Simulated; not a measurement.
C4HF (SMILES [C]=C=C=CF)

The calculation's input:

```
crystal:
  periodic: [false, false, false]
  atoms:
    - symbol: C
      position_ang: [1.010417, 0.070732, -0.561363]
    - symbol: C
      position_ang: [-1.557766, -0.013472, -0.111225]
    - symbol: C
      position_ang: [-2.831497, -0.028649, 0.133300]
    - symbol: C
      position_ang: [-0.290077, 0.003135, -0.354971]
    - symbol: F
      position_ang: [1.655406, -0.735162, -1.384846]
    - symbol: H
      position_ang: [1.629687, 0.814426, -0.048434]
basis:
  gaussian:
    orbitals: def2-TZVPD
hamiltonian:
  xc: {name: PBE0}
output:
  forces: true
  orbitals: {seedname: orbitals}
```

Run with:

```sh
dft run input.yaml --threads 2 --pin off --max-ram 4350MiB --events-out events.jsonl --progress --plain --runs-dir runs
```

Geometry: PBE0-D3(BJ)/def2-SVP.

The calculation used an electronic-structure code, isolated molecule in a Gaussian basis; Kohn-Sham density functional theory, functional PBE0.

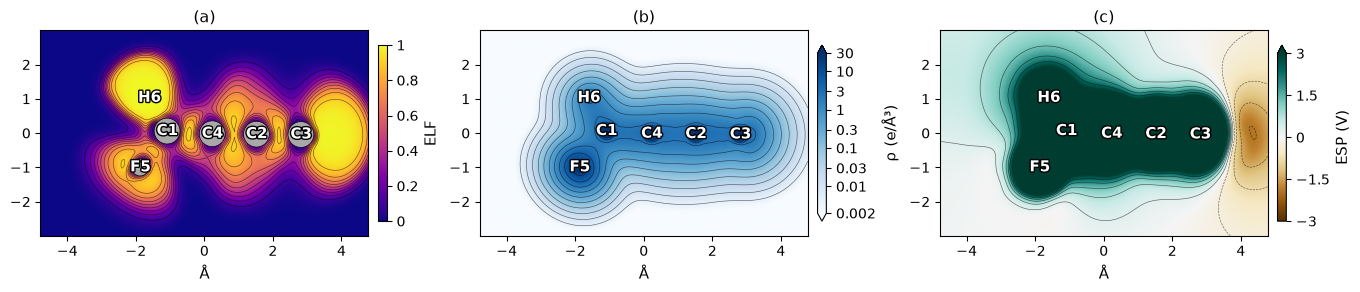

Figure 1. (a) ELF; (b) total electron density; (c) molecular electrostatic potential on the molecular plane. Grey discs cover the atomic cores in the ELF map.

Interpret the plot.

Answer. The plane passes through C, F and H nuclei. C–C (1.29 Å): ρ is about 2.4 e/Å³ halfway; the ELF peaks at about 0.90 between the atoms (a short, multiple covalent bond). C–F (1.32 Å): ρ at the midpoint is about 2.4 e/Å³; the ELF peaks at about 0.85 between the atoms (a polar covalent bond). C–H (1.10 Å): ρ is about 2.1 e/Å³ halfway; the ELF climbs to about 1 towards the hydrogen, as it does in any bond to H: an ordinary covalent bond to hydrogen. The ELF also peaks beside F5 and C3, away from the bonds: lone-pair regions. In this plane, outside the dense part of the molecule, the potential is most negative (−1.9 V) near C3.

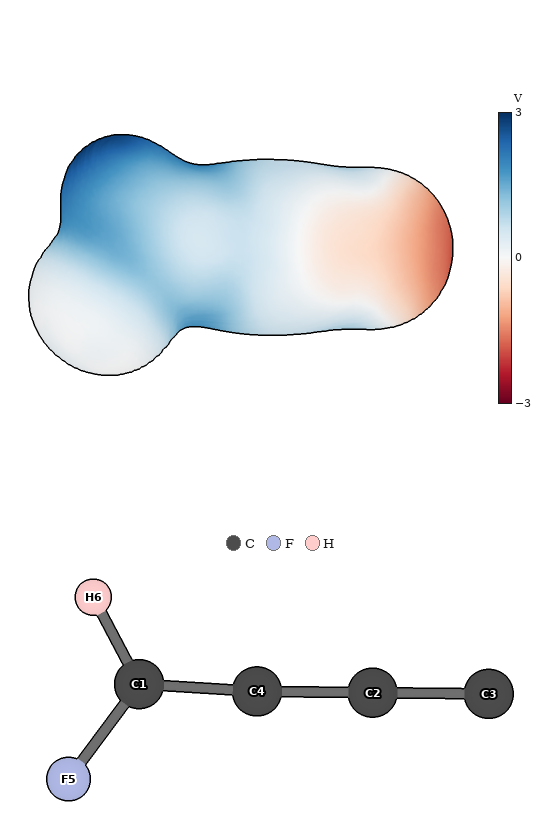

Figure 2. The electrostatic potential painted on the density surface at 0.004 e/bohr³, seen across its widest extent; red is negative and blue positive. The bare structure is drawn below in the same view.

Which sites attract a positive test charge, and which a negative one?

Answer. A positive charge is drawn to the negative regions and a negative charge to the positive ones. The most negative region (about −1.9 V) lies over C3, the most positive (about +2.9 V) over H6.

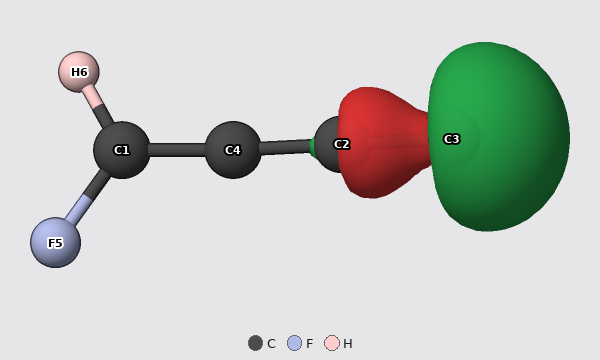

Figure 3. The HOMO−1 at ±0.2 Å⁻³ᐟ² (green and red are the two phases), seen at a tilt.

Describe this orbital and give its energy.

Answer. It lies mainly on C3 (about 85 %) and C2 (about 10 %); it is symmetric in the molecular plane (an in-plane orbital: σ, lone-pair or in-plane π type). Its energy is −8.83 eV.

Time and hardware: the run behind this (6 atoms in its input) took 3.9 s of wall time on 2 threads of Intel Xeon at 2.7 GHz. The host was shared, and the program was a development build.
